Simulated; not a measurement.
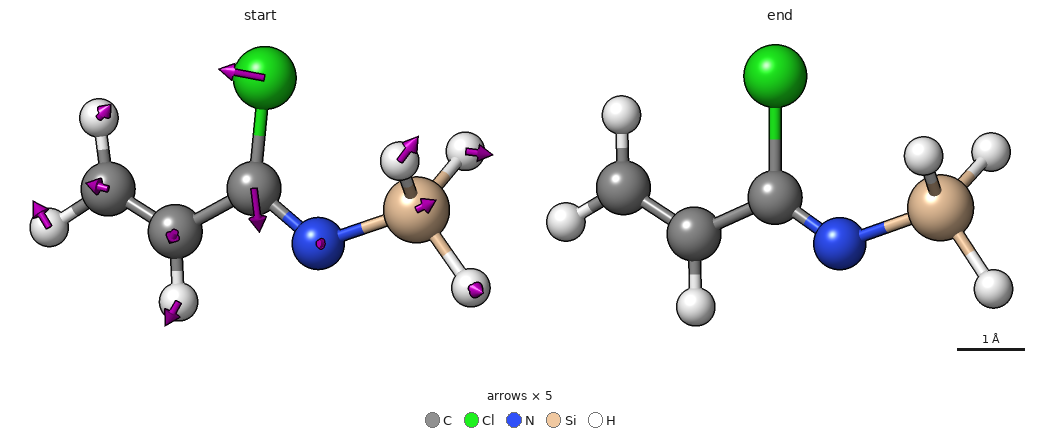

The structure of C3H6ClNSi (coarse preliminary run) before (left) and after (right) a relaxation, at one scale. The purple arrows give the displacements, magnified 5 times.

A ball-and-stick model, seen at a tilt.

The start comes from a force field.

Level of theory: RKS PBE-D4/def2-SVP. (force threshold 0.03 eV/Å; at most 200 steps)

> Describe what moved and what it gained.

After 7 geometry steps the energy has fallen by 0.652 eV. The largest force component goes from 4.7 to 0.021 eV/Å. The Cl atom moves most after the best rigid fit: 0.15 Å. By element the largest moves are Cl 0.15 Å, C 0.14 Å, H 0.10 Å, Si 0.07 Å, N 0.03 Å. Some distances before and after: C–Cl 1.679 → 1.838 Å, Cl–Si 3.185 → 3.334 Å, C–N 1.331 → 1.261 Å, C–C 1.278 → 1.347 Å. Among the angles between lasting bonds that change: C–C–N 115.0° → 124.1°, C–C–Cl 122.4° → 114.1°, C–C–H 126.8° → 121.3°.

The run behind this (12 atoms in its input) took 14 s of wall time on 4 threads of Arm Neoverse V1. Command: `dft run in.yaml --threads 4 --pin off --events-out ev --progress --plain --max-ram 10444MiB`. The host was shared, and the program was a development build.
